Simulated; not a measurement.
**HfN (Fm-3m): a volume series of phonon spectra**

Wanted: mode Grüneisen parameters of HfN and a free-energy fit over volumes.

Calculated with an electronic-structure code; DFT PBEsol, scalar-relativistic, plane waves, PAW; PAW set soft_1.

The database entry behind the starting cell differs from later determinations by our own check (about 0.3 % short), so it need not match the best structure at ambient conditions.

**1. Starting point**

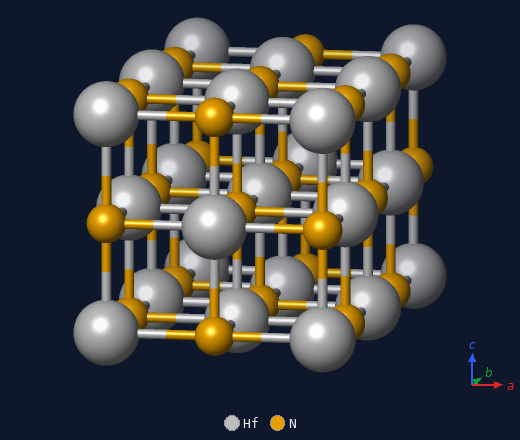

Start, viewed slightly off an axis; hafnium light grey, nitrogen orange. 1×2×1 cells are drawn. This picture shows the conventional cell, with its axes. Some periodic images of atoms are drawn too.

**2. Probe on a coarse mesh**

A cheap single point shows whether the cell is a metal or an insulator and how far it is from rest; that sets the k-mesh and the occupations of what follows.

Input file input.yaml:

```yaml
crystal:
  lattice:
    - [0.0, 2.256, 2.256]
    - [2.256, 0.0, 2.256]
    - [2.256, 2.256, 0.0]
  atoms:
    - { symbol: Hf, position: [0.0, 0.0, 0.0] }
    - { symbol: "N", position: [0.5, 0.5, 0.5] }
kpoints:
  mp_grid: { grid: [8, 8, 8] }
hamiltonian:
  xc: pbesol
  pseudopotentials: { kind: paw, paw: { folder: soft_1 }, xc_functional: pbe }
scf:
  occupations: { method: gaussian, width: 0.1 }
  lower_state_search: "off"
output:
  forces: true
  stress: true
  eigenvalues: true
```

Run with:

```sh
$ dft run input.yaml --threads 8 --pin off --max-ram 16384MiB --backend cpu --events-out ev --progress --plain --runs-dir out
```

Numbers of over 12 decimals in the logs are rounded to 6 here.

The log of the run:

```text
Engine: dft, aarch64-unknown-linux-gnu
Pseudopotentials: kind: paw
Pseudopotential: Hf, paw, valence charge 26, recommended cutoff 420 eV (normal), soft_1/Hf.paw
Pseudopotential: N, paw, valence charge 5, recommended cutoff 420 eV (normal), soft_1/N.paw
Functional definition: PBEsol
  exchange = pbesol_x
  correlation = pbesol_c
Crystal: 2 atoms, lattice volume = 22.964 Å³
Basis set: ecut = 420 eV, 459 PW (Γ), exchange–correlation on 48×48×48 points (8 copies of the dense FFT grid, shifted against one another)
Bands: 20, of which v1, the nominal top of the filled ones, is band 16 counted from 1 (15 counted from 0)
Symmetry: 48 space group operations
Space group: Fm-3m (ITA 225), of the structure as read, at distance tolerance 2.8e-5 Å
k-points: 29 of 512
Non-local potential: Hf, projectors of the file, l = 0: 3, l = 1: 2, l = 2: 2, l = 3: 3
Non-local potential: N, projectors of the file, l = 0: 2, l = 1: 2, l = 2: 1
PAW form: soft (Blöchl's): semilocal exchange-correlation on the pseudo side does not see the compensation charge
PAW frozen core: Hf, regenerated for the run's functional, and the local potential with it (the file was generated under x = pbe(κ = 0.804, μ = 0.219515), c = pbe(β = 0.066725))
PAW frozen core: N, regenerated for the run's functional, and the local potential with it (the file was generated under x = pbe(κ = 0.804, μ = 0.219515), c = pbe(β = 0.066725))
PAW one-centre angular grid: Hf, 590 points (default); XC on 64 Gauss nodes
PAW one-centre angular grid: N, 110 points (default); XC on 64 Gauss nodes
Initial density: superposition of atomic densities (chi_scale 0.1, normalization cell, long waves kept (reshape's long-wave potential 0.00 eV rms))
Initial wavefunctions: pseudopotential atomic-orbital guess
Functional: x = pbesol(κ = 0.804, μ = 0.123457), c = pbesol(β = 0.046)
SCF iter   1: F=—  HF=-15981.033738 eV  |F-HF|=—  |Δ(HF+E_count)|=         —  Δρ=4.65e-2  dr2=2.54e-1  ethr=3.10e-3  ⟨swp⟩=5.0  Hψ=2528  notcnv=0
preconditioner: auto → Kerker (q_TF=auto, 2.868 Å⁻¹)  [metal: Δε(μ)=0.058 eV  Ē_g=19.062 eV  σ=0.100 eV  W_gap=0.31  n_scr=14 (ndim 8)  ℏωp=41.7 eV  f_vac=0.000  D(μ)=0.74/eV (n_scr^D=8)]
SCF iter   2: F=—  HF=-15981.015121 eV  |F-HF|=—  |Δ(HF+E_count)|=   1.86e-2  Δρ=2.85e-2  dr2=7.92e-2  ethr=8.21e-4  ⟨swp⟩=1.9  Hψ=867  notcnv=0  defer=6
SCF iter   3: F=—  HF=-15981.007609 eV  |F-HF|=—  |Δ(HF+E_count)|=   7.51e-3  Δρ=5.67e-3  dr2=7.35e-3  ethr=2.55e-4  ⟨swp⟩=1.4  Hψ=586  notcnv=0  defer=6
SCF iter   4: F=—  HF=-15981.006347 eV  |F-HF|=—  |Δ(HF+E_count)|=   1.26e-3  Δρ=1.46e-3  dr2=2.68e-4  ethr=2.37e-5  ⟨swp⟩=2.0  Hψ=686  notcnv=0  defer=6
SCF iter   5: F=—  HF=-15981.006536 eV  |F-HF|=—  |Δ(HF+E_count)|=   1.88e-4  Δρ=9.11e-4  dr2=1.17e-4  ethr=8.65e-7  ⟨swp⟩=2.5  Hψ=1115  notcnv=0  defer=6
SCF iter   6: F=—  HF=-15981.006369 eV  |F-HF|=—  |Δ(HF+E_count)|=   1.66e-4  Δρ=1.63e-4  dr2=4.01e-6  ethr=3.77e-7  ⟨swp⟩=2.8  Hψ=1080  notcnv=0  defer=6
SCF iter   7: F=—  HF=-15981.006381 eV  |F-HF|=—  |Δ(HF+E_count)|=   1.10e-5  Δρ=3.83e-5  dr2=2.69e-7  ethr=1.29e-8  ⟨swp⟩=2.8  Hψ=989  notcnv=0  defer=6
SCF iter   8: F=-15981.006381 eV  HF=-15981.006381 eV  |F-HF|=1.53e-8  |Δ(HF+E_count)|=   3.42e-9  Δρ=9.93e-6  dr2=2.06e-8  ethr=3.23e-10  ⟨swp⟩=8.1  Hψ=2994  notcnv=0
SCF 1 converged in 8 iterations: F = -15981.006381 eV  dr2 = 2.06e-8
  greatest PAW one-centre occupation: 0.998 electrons in one spin orbital (limit 2), on the Hf atom at site 0 (counted from 0), in its partial waves of l = 0
SCF converged after 8 iterations
Free energy (F): -15981.006381 eV
Harris-Foulkes:  -15981.006381 eV  (|F-HF|=1.53e-8)
Internal energy: -15981.002027 eV  (E = F + TS)
E sigma→0 (E₀):  -15981.004204 eV
Entropy (-TS):   -0.004354 eV (-2.177 meV/atom)
Fermi energy:    22.082512 eV
--- Per-component energies (eV) ---
  E_band       = 128.149199
  E_kinetic    = 539.046638
  E_local      = -5938.080716  (includes V_loc(G=0)·N_el)
  E_nonlocal   = 102.906627
  E_hartree    = 2920.230448
  E_xc         = -324.864648
  E_vxc        = -331.590521  (∫ρ·V_xc dr)
  E_paw        = -7700.829743  (= ΣΔE_a)
  E_vpaw       = -84.588501  (= ΣTr[D̂ρ^β])
  E_aug_tail   = 0.000790  (compensation charges beyond the density's cutoff)
  E_ewald      = -5580.690577
  E_core_change = 1.279155  (= ΣΔE_core)
  E_smearing   = -0.004354  (= −TS)
  E_closure    = 0.000000  (closes the sum)
  Σ components = -15981.006381   (vs F -15981.006381, Δ=0.00e0)
--- Forces (eV/Å), atoms counted from 1 ---
  atom   1  Hf    -0.00000000     0.00000000     0.00000000
  atom   2  N      0.00000000    -0.00000000     0.00000000
  max |Σ_I F_I| component: 1.28e-29 eV/Å
--- Stress (GPa, compression-positive) ---
       -1.647698       0.000000       0.000000
        0.000000      -1.647698      -0.000000
        0.000000      -0.000000      -1.647698
  P = ⅓ Tr σ = -1.6477 GPa (-16.477 kbar)
--- Band table (eV; the first three rows and the last of 29) ---
  k-point 0: bands = [... 12 lower, 19.2042, 19.2042, 19.2042, 21.6930, 21.6930, 21.6930, 23.9058, 24.0196]
  k-point 1: bands = [... 12 lower, 17.8511, 18.3769, 18.3769, 22.0352, 22.1962, 22.1962, 24.9448, 25.1450]
  k-point 2: bands = [... 12 lower, 15.7094, 17.0984, 17.0984, 22.6691, 23.4079, 23.4079, 26.7589, 27.4283]
  k-point 28: bands = [... 12 lower, 15.9544, 16.6136, 16.6136, 23.2309, 23.2309, 27.6571, 27.6672, 28.2464]
```

Run time: 1.3 s. Hardware: 8 threads of Arm Neoverse V1, shared host; peak memory 0.3 GiB; 3.2 s of CPU time.

This run has no spin polarisation although its electron count is odd.

Numbers from this step:

```
pressure          : -1.648 GPa
volume per atom   : 11.48 Å³/atom
gap on the k-mesh : 0 eV
```

The start is under -1.6 GPa at this level and looks like a metal on this mesh.

**3. Relaxation**

Phonons are second derivatives about a minimum, so cell and atoms are relaxed first, inside the symmetry of the start.

input.yaml, as its differences from that of step 2:

```diff
@@ -9,3 +9,3 @@
 kpoints:
-  mp_grid: { grid: [8, 8, 8] }
+  mp_grid: { grid: [16, 16, 16] }
 hamiltonian:
@@ -20 +20,6 @@
   eigenvalues: true
+relax:
+  adjacent_minimum: "off"
+  f_tol: 0.005
+  max_steps: 80
+  cell: { stress_tol: 0.05 }
```

The log of the run:

```text
[...]
Crystal: 2 atoms, lattice volume = 22.964 Å³
Basis set: ecut = 420 eV, 459 PW (Γ), exchange–correlation on 48×48×48 points (8 copies of the dense FFT grid, shifted against one another)
Bands: 20, of which v1, the nominal top of the filled ones, is band 16 counted from 1 (15 counted from 0)
Symmetry: 48 space group operations
[...]
k-points: 145 of 4096
[...]
SCF iter   1: F=—  HF=-15981.049298 eV  |F-HF|=—  |Δ(HF+E_count)|=         —  Δρ=4.63e-2  dr2=2.47e-1  ethr=3.10e-3  ⟨swp⟩=5.0  Hψ=12623  notcnv=0
[...]
SCF iter   8: F=-15981.023566 eV  HF=-15981.023566 eV  |F-HF|=1.74e-8  |Δ(HF+E_count)|=   3.49e-9  Δρ=1.07e-5  dr2=2.39e-8  ethr=3.23e-10  ⟨swp⟩=7.7  Hψ=15189  notcnv=0
SCF 1 converged in 8 iterations: F = -15981.023566 eV  dr2 = 2.39e-8
[...]
relax step   1: F+E_penalty+E_count = -15981.02356600 eV  Δ(F+E_penalty+E_count) = +0.000e0 eV  max|allowed force component| = 5.325e-30 eV/Å  Δτ_max = 0.0000 Å  P = -1.914 GPa  Ω = 22.964 Å³  (8 SCF iters, dr2 threshold 1.00e-7 eV, accepted)
Crystal: 2 atoms, lattice volume = 22.729 Å³
[...]
iter 1 solved again at ethr=1.43e-6 eV; its pass at ethr=3.10e-3 eV (dr2=4.44e-4 eV) is discarded
[...]
SCF iter   5: F=-15981.024778 eV  HF=-15981.024778 eV  |F-HF|=3.14e-8  |Δ(HF+E_count)|=   2.12e-6  Δρ=2.42e-5  dr2=1.07e-7  ethr=6.45e-10  ⟨swp⟩=4.8  Hψ=15540  notcnv=0
SCF 2 converged in 5 iterations: F = -15981.024778 eV  dr2 = 1.07e-7
relax step   2: F+E_penalty+E_count = -15981.02477767 eV  Δ(F+E_penalty+E_count) = -1.212e-3 eV  max|allowed force component| = 7.757e-30 eV/Å  Δτ_max = 0.0000 Å  P = +1.023 GPa  Ω = 22.729 Å³  energy of the carried Pulay correction = +5.382e-4 eV  (5 SCF iters, dr2 threshold 2.00e-7 eV, accepted)
Crystal: 2 atoms, lattice volume = 22.810 Å³
[...]
SCF iter   5: F=-15981.024848 eV  HF=-15981.024848 eV  |F-HF|=5.78e-9  |Δ(HF+E_count)|=   2.06e-7  Δρ=7.80e-6  dr2=1.38e-8  ethr=6.45e-10  ⟨swp⟩=5.3  Hψ=11692  notcnv=0
SCF 3 converged in 5 iterations: F = -15981.024848 eV  dr2 = 1.38e-8
relax step   3: F+E_penalty+E_count = -15981.02484766 eV  Δ(F+E_penalty+E_count) = -6.999e-5 eV  max|allowed force component| = 2.761e-29 eV/Å  Δτ_max = 0.0000 Å  P = -0.010 GPa  Ω = 22.810 Å³  energy of the carried Pulay correction = +3.514e-4 eV  (5 SCF iters, dr2 threshold 2.00e-7 eV, accepted)
[...]
SCF iter   6: F=-15981.024494 eV  HF=-15981.024494 eV  |F-HF|=3.64e-12  |Δ(HF+E_count)|=  2.18e-11  Δρ=1.80e-7  dr2=4.27e-12  ethr=1.00e-12  ⟨swp⟩=6.4  Hψ=16998  notcnv=0
SCF 4 converged in 6 iterations: F = -15981.024494 eV  dr2 = 4.27e-12
relax step   4: F+E_penalty+E_count = -15981.02449368 eV  Δ(F+E_penalty+E_count) = +3.540e-4 eV  max|allowed force component| = 2.945e-29 eV/Å  Δτ_max = 0.0000 Å  P = -0.031 GPa  Ω = 22.810 Å³  stress off target by 3.13e-2 GPa  SCF on the basis re-selected at this cell (its energy is not comparable with the rows above)  (6 SCF iters)
basis re-selected at this cell: Δ(F+E_penalty+E_count) = +3.540e-4 eV, ΔP = -0.021 GPa vs the last step (what re-selecting the basis moved, of the pressure what is left beyond the Pulay correction that the steps carried, after the strain that the cell walked since its last selection, with what the two solves' SCF thresholds leave and, on support functions, any second-order correction that the steps lacked; it is no m [...]
SCF converged after 6 iterations
Free energy (F): -15981.024494 eV
[...]
Internal energy: -15981.021418 eV  (E = F + TS)
E sigma→0 (E₀):  -15981.022956 eV
Entropy (-TS):   -0.003076 eV (-1.538 meV/atom)
Fermi energy:    22.245548 eV
[...]
--- Stress (GPa, compression-positive) ---
       -0.031339       0.000000      -0.000000
        0.000000      -0.031339      -0.000000
       -0.000000      -0.000000      -0.031339
  P = ⅓ Tr σ = -0.0313 GPa (-0.313 kbar)
--- Band table (eV; the first three rows and the last of 145) ---
  k-point 0: bands = [... 12 lower, 19.3420, 19.3420, 19.3420, 21.8450, 21.8450, 21.8450, 24.1196, 24.1924]
  k-point 1: bands = [... 12 lower, 18.9207, 19.0892, 19.0892, 21.9741, 21.9862, 21.9862, 24.4122, 24.5091]
  k-point 2: bands = [... 12 lower, 17.9876, 18.5091, 18.5091, 22.1913, 22.3522, 22.3522, 25.1551, 25.3266]
  k-point 144: bands = [... 12 lower, 16.0752, 16.7520, 16.7520, 23.3923, 23.3923, 27.8686, 27.8897, 28.4659]
--- Relaxed structure (3 steps of the walk, 3 accepted, 1 SCFs on fresh bases) ---
  F+E_penalty+E_count = -15981.02449368 eV   max|allowed force component| = 2.945e-29 eV/Å   (the final SCF, on the basis selected at the relaxed cell)
  cell:  # Å, volume = 22.8100 Å³
    - [0, 2.250946, 2.250946]
    - [2.250946, 0, 2.250946]
    - [2.250946, 2.250946, 0]
  atoms:
    - { symbol: Hf, position: [0, 0, 0] }
    - { symbol: N, position: [0.500000, 0.500000, 0.500000] }
```

It took 3.5 s on 8 threads; peak memory 0.4 GiB; 21 s of CPU time.

Step by step:

```csv
step,energy less that of the first step (eV),largest force component (eV/Å),pressure (GPa),volume (Å³)
1,0.0000,0.0000,-1.91,22.96
2,-0.0012,0.0000,1.02,22.73
3,-0.0013,0.0000,-0.01,22.81
4*,-0.0009,0.0000,-0.03,22.81
```

Relaxation steps marked * repeat the geometry before them on a plane-wave basis chosen anew for their cell, so energy and pressure can jump there.

Forces are held to the 48 operations that the run works with; a distortion that breaks them can't arise in this run.

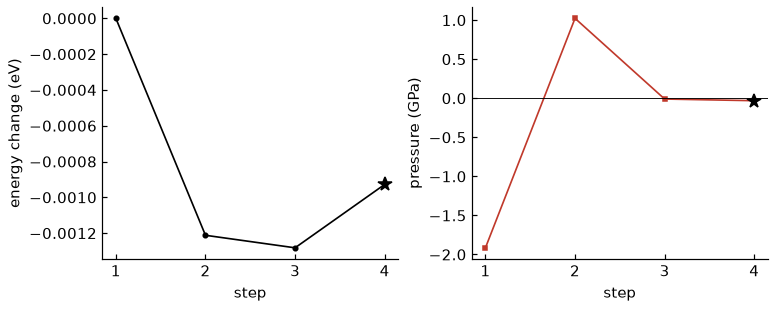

Energy and pressure along the relaxation. Stars mark steps on a basis chosen anew.

```csv
"conventional cell, symmetrised",before,after,change
a (Å),4.512,4.502,-0.2 %
b (Å),4.512,4.502,-0.2 %
c (Å),4.512,4.502,-0.2 %
volume (Å³/atom),11.48,11.41,-0.7 %
```

The relaxed structure:

```xyz
2
Lattice="0.0000 2.2509 2.2509 2.2509 0.0000 2.2509 2.2509 2.2509 0.0000" Properties=species:S:1:pos:R:3 pbc="T T T"
Hf    0.0000    0.0000    0.0000
N     2.2509    2.2509    2.2509
```

Numbers from this step:

| Quantity | Value |
| --- | --- |
| pressure | -0.03134 GPa |
| volume per atom | 11.41 Å³/atom |

The relaxation ends with a pressure of -0.03 GPa.

**4. Relaxing to small residual forces and stress**

The relaxation is repeated with tighter thresholds on force and stress, since phonons are sensitive to what is left; a change of mesh or smearing in the input moves the cell too.

input.yaml, the sections that differ from step 3:

```yaml
crystal:
  lattice:
    - [0.0, 2.25094645, 2.25094645]
    - [2.25094645, 0.0, 2.25094645]
    - [2.25094645, 2.25094645, 0.0]
  atoms:
    - { symbol: Hf, position: [0.0, 0.0, 0.0] }
    - { symbol: "N", position: [0.5, 0.5, 0.5] }
scf:
  occupations: { method: methfessel_paxton, width: 0.2 }
  lower_state_search: "off"
relax:
  adjacent_minimum: "off"
  f_tol: 0.001
  max_steps: 60
  cell: { stress_tol: 0.01 }
# kpoints, hamiltonian, output: as in step 3
```

The log of the run:

```text
[...]
Crystal: 2 atoms, lattice volume = 22.810 Å³
Basis set: ecut = 420 eV, 459 PW (Γ), exchange–correlation on 48×48×48 points (8 copies of the dense FFT grid, shifted against one another)
Bands: 20, of which v1, the nominal top of the filled ones, is band 16 counted from 1 (15 counted from 0)
Symmetry: 48 space group operations
[...]
k-points: 145 of 4096
[...]
k-point 144: bands = [... 12 lower, 16.0784, 16.7556, 16.7556, 23.3966, 23.3966, 27.8742, 27.8955, 28.4717]
--- Relaxed structure (3 steps of the walk, 3 accepted, 1 SCFs on fresh bases) ---
[...]
cell:  # Å, volume = 22.8060 Å³
    - [0, 2.250815, 2.250815]
    - [2.250815, 0, 2.250815]
    - [2.250815, 2.250815, 0]
  atoms:
    - { symbol: Hf, position: [0, 0, 0] }
    - { symbol: N, position: [0.5, 0.5, 0.5] }
[key lines of the parts left out:]
SCF converged after 7 iterations
Free energy (F): -15981.023147 eV
Fermi energy:    22.253509 eV
P = ⅓ Tr σ = -0.0007 GPa (-0.007 kbar)
```

The job ended after 3.2 s (8 threads; peak memory 0.4 GiB; 20 s of CPU time).

Little changed from the start: no atom moved by 0.005 Å and no cell edge by 0.1 %.

Numbers from this step:

```yaml
pressure: -6.98e-4 GPa
volume_per_atom: 11.40 Å³/atom
```

The residual pressure is -7.0e-4 GPa, small enough for phonons.

[end of part 1 of 3]

[Logs are printed without paths, hosts, clocks, repeated set-up lines and the standing remarks that a program may print on its own settings, such as how far it seeks lower states.]

[Hosts, paths, dates, database ids (printed as entryN), source tags and the programs' standing remarks are cut or masked in the printed files.]

[A step with changed settings may run another functional than the one named; its input shows which.]

[Of the runs on displaced cells, only some may be shown.]
